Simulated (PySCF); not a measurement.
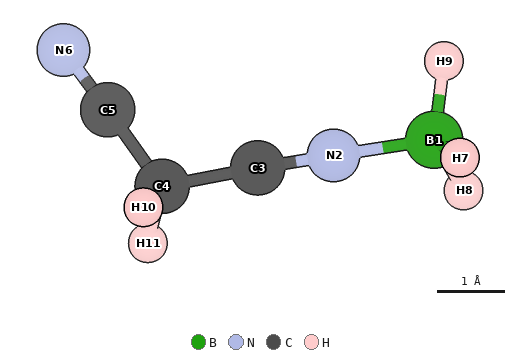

Fig. 1: The input geometry (ball-and-stick view, seen at a tilt; atoms are numbered from 1 in the order of the input).

# Run report: C3H5BN2, spin–spin coupling calculation

The run: spin–spin coupling calculation of C3H5BN2. Method and program: B3LYP/cc-pVTZ indirect spin-spin coupling, non-relativistic, gas phase (PySCF 2.14.0).

The geometry comes from this level: PBE0-D3(BJ)/def2-SVP. Figures and captions count atoms from 1; the log counts them from 0 in places.

## Input file
```
{"job": {"kind": "j", "xc": "B3LYP", "basis": "cc-pVTZ"}, "charge": 0, "multiplicity": 1}
B      2.386344    -0.129988     0.168160
N      0.866874    -0.171578     0.041878
C     -0.278601    -0.212342    -0.051388
C     -1.729066    -0.305111    -0.157504
C     -2.354013     0.944159    -0.588146
N     -2.867825     1.921322    -0.927437
H      2.627542    -0.468499     1.318298
H      2.805130    -0.920960    -0.665206
H      2.704350     1.026430    -0.066845
H     -2.140084    -0.602349     0.822783
H     -1.984084    -1.107886    -0.870778
```

The first line tells a small driver script what to run in PySCF; the rest is the geometry in Å.

Run on 1 CPU thread, shared host.

Launched with:
```bash
OMP_NUM_THREADS=1 python <driver script> task.json out
```

## The program's output
```
coarse grid: 9568 points
cycle   1  E = -251.5784364911  dE =  7.538e-01  |g| = 6.755e-01  |ddm| = 7.271e+00
cycle   2  E = -250.8812278919  dE =  6.972e-01  |g| = 1.843e+00  |ddm| = 3.503e+00
cycle   3  E = -251.7078025310  dE = -8.266e-01  |g| = 1.028e-01  |ddm| = 2.369e+00
cycle   4  E = -251.7104493433  dE = -2.647e-03  |g| = 5.630e-02  |ddm| = 3.532e-01
cycle   5  E = -251.7111689857  dE = -7.196e-04  |g| = 1.395e-02  |ddm| = 1.035e-01
cycle   6  E = -251.7112128975  dE = -4.391e-05  |g| = 5.162e-03  |ddm| = 2.811e-02
cycle   7  E = -251.7112169483  dE = -4.051e-06  |g| = 2.776e-03  |ddm| = 8.561e-03
final grid: 93680 points
cycle   8  E = -251.7152738975  dE = -4.205e-05  |g| = 6.876e-03  |ddm| = 7.903e-02
cycle   9  E = -251.7152338920  dE =  4.001e-05  |g| = 1.541e-02  |ddm| = 2.794e-02
cycle  10  E = -251.7152836856  dE = -4.979e-05  |g| = 1.638e-03  |ddm| = 1.846e-02
cycle  11  E = -251.7152841954  dE = -5.098e-07  |g| = 4.888e-04  |ddm| = 2.769e-03
cycle  12  E = -251.7152842109  dE = -1.549e-08  |g| = 3.849e-04  |ddm| = 8.958e-04
cycle  13  E = -251.7152842432  dE = -3.233e-08  |g| = 4.147e-05  |ddm| = 4.686e-04
cycle  14  E = -251.7152842436  dE = -3.750e-10  |g| = 8.942e-06  |ddm| = 8.091e-05
```

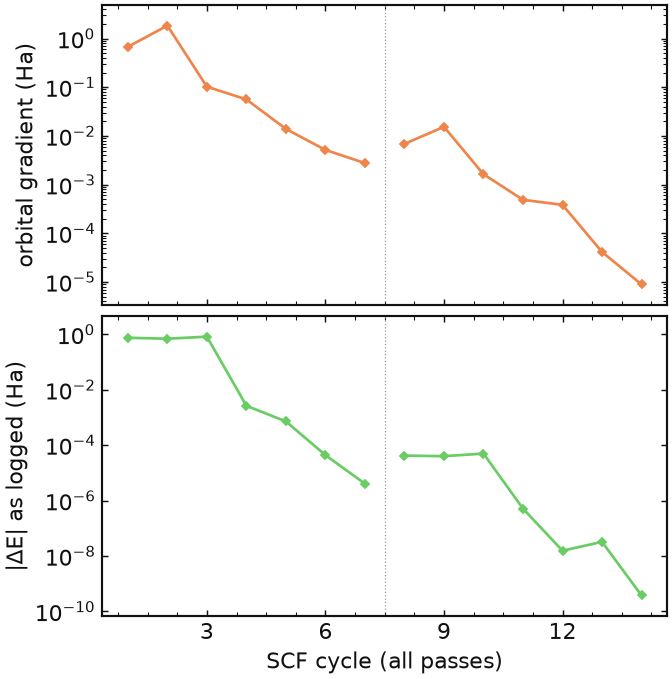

Fig. 2: Convergence of the self-consistent field: orbital gradient and size of the energy change against the SCF cycle. The dotted line marks the change from a coarse to the final integration grid. The first 7 cycles use a coarse grid, the final grid takes over at cycle 8, and the field converges after 14 cycles in all.

```
converged SCF energy = -251.7152842436

Indirect spin-spin couplings (Hz)
  i      j    bonds     total        FC       PSO       DSO        SD
  0 B    1 N    1     -5.784    -6.768     1.099    -0.089    -0.026
  0 B    2 C    2      4.938     4.554     0.327    -0.236     0.293
  0 B    3 C    3      0.409     0.411     0.064    -0.093     0.028
  0 B    4 C    4     -0.866    -0.869     0.041    -0.041     0.003
  0 B    6 H    1    108.443   107.851    -0.186     0.596     0.182
  0 B    7 H    1    108.516   107.924    -0.187     0.596     0.182
  0 B    8 H    1    109.206   108.619    -0.193     0.596     0.185
  0 B    9 H    4     -1.234    -1.212     0.276    -0.311     0.013
  0 B   10 H    4     -1.236    -1.213     0.276    -0.311     0.012
  1 N    2 C    1    -76.762   -66.515    -3.287    -0.030    -6.930
  1 N    3 C    2      0.109    -0.062     0.219     0.059    -0.108
  1 N    4 C    3     -0.878    -0.840    -0.053     0.020    -0.005
  1 N    6 H    2      1.138     1.134     0.114    -0.025    -0.084
  1 N    7 H    2      1.139     1.133     0.115    -0.025    -0.084
  1 N    8 H    2      1.340     1.348     0.107    -0.025    -0.090
  1 N    9 H    3     -1.294    -1.145    -0.356     0.178     0.029
  1 N   10 H    3     -1.295    -1.146    -0.356     0.178     0.029
  2 C    3 C    1     65.528    66.835    -1.551     0.243         -
  2 C    4 C    2     -5.178    -5.122    -0.119     0.062         -
  2 C    5 N    3     -0.422    -0.385    -0.060     0.025    -0.002
  2 C    6 H    3      5.111     4.951     0.563    -0.404         -
  2 C    7 H    3      5.106     4.947     0.563    -0.404         -
  2 C    8 H    3      5.215     5.043     0.578    -0.406         -
  2 C    9 H    2    -10.689   -10.629    -0.016    -0.044         -
  2 C   10 H    2    -10.671   -10.611    -0.016    -0.044         -
  3 C    4 C    1     62.985    64.030    -1.278     0.234         -
  3 C    5 N    2      3.770     3.570     0.256     0.069    -0.125
  3 C    6 H    4     -2.921    -2.889     0.151    -0.183         -
  3 C    7 H    4     -2.921    -2.888     0.152    -0.184         -
  3 C    8 H    4     -2.566    -2.526     0.157    -0.197         -
  3 C    9 H    1    127.716   126.081     0.884     0.751         -
  3 C   10 H    1    127.732   126.098     0.884     0.751         -
  4 C    5 N    1    -45.152   -37.330    -1.240     0.003    -6.585
  4 C    6 H    5      2.753     2.762     0.104    -0.113         -
  4 C    7 H    5      1.948     1.956     0.100    -0.108         -
  4 C    8 H    5      8.232     8.235     0.031    -0.035         -
  4 C    9 H    2     -9.514    -9.540     0.099    -0.073         -
  4 C   10 H    2     -9.517    -9.543     0.099    -0.072         -
  5 N    9 H    3     -0.669    -0.509    -0.395     0.208     0.027
  5 N   10 H    3     -0.669    -0.508    -0.395     0.208     0.027
  6 H    7 H    2    -16.791   -16.544     1.251    -1.498         -
  6 H    8 H    2    -18.332   -18.087     1.244    -1.490         -
  6 H    9 H    5     10.555    10.614     0.326    -0.385         -
  6 H   10 H    5      2.416     2.532     0.681    -0.798         -
  7 H    8 H    2    -18.168   -17.922     1.245    -1.491         -
  7 H    9 H    5      3.448     3.570     0.710    -0.831         -
  7 H   10 H    5     10.513    10.572     0.328    -0.387         -
  8 H    9 H    5      2.736     2.862     0.718    -0.844         -
  8 H   10 H    5      3.827     3.959     0.743    -0.874         -
  9 H   10 H    2    -19.629   -19.517     2.189    -2.302         -
```

## Key numbers

```csv
quantity,value
outcome,converged
total energy,−251.715284 hartree
HOMO,−7.92 eV
LUMO,−1.68 eV
dipole moment,5.84 D
wall time,41 s
peak memory,0.92 GiB
```

Hardware used: one thread of Arm Neoverse V2. The machine was shared with other jobs.
